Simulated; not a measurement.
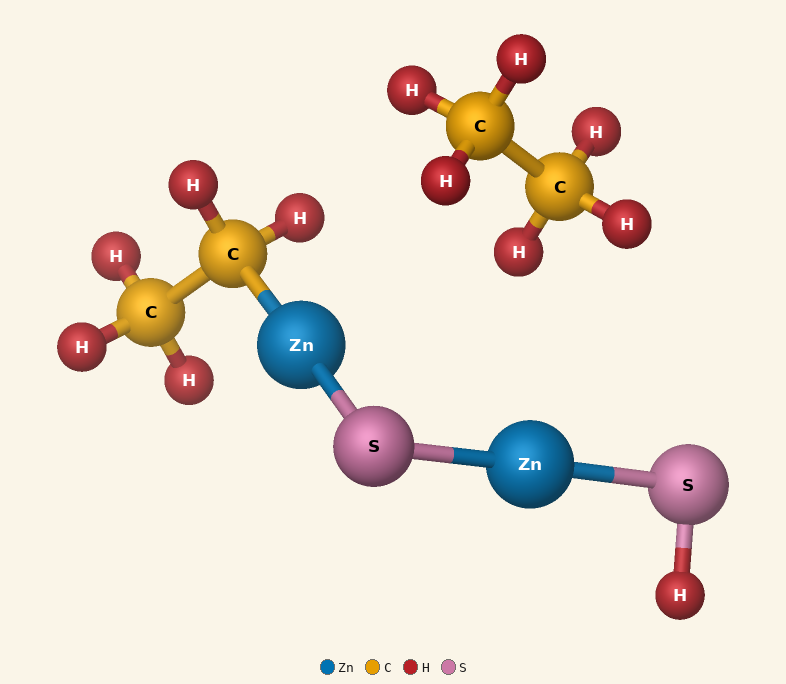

The picture shows a molecular structure as a ball-and-stick model.

Computed geometry: PBE0-D4/def2-TZVP optimisation. No frequency run is at hand to confirm it as a minimum.

### Count the atoms of each element.

C₄H₁₂S₂Zn₂, 20 atoms: 4 carbon, 12 hydrogen, 2 sulfur and 2 zinc. Judged by distances it falls into 2 fragments: C2H6S2Zn2, C2H6.

### How many bonds of each kind are drawn?

11 C–H, 3 S–Zn, 2 C–C, 1 C–Zn, 1 S–H. Sticks follow a distance rule.

### What is the point group of this geometry?

C1.

Run time: the PBE0-D4/def2-TZVP run behind this (20 atoms in its input) took 1.8 min on one NVIDIA H100 GPU, with 4 threads of AMD EPYC 7R13. The host and GPU were shared, so the time is rough. The program was a development build.
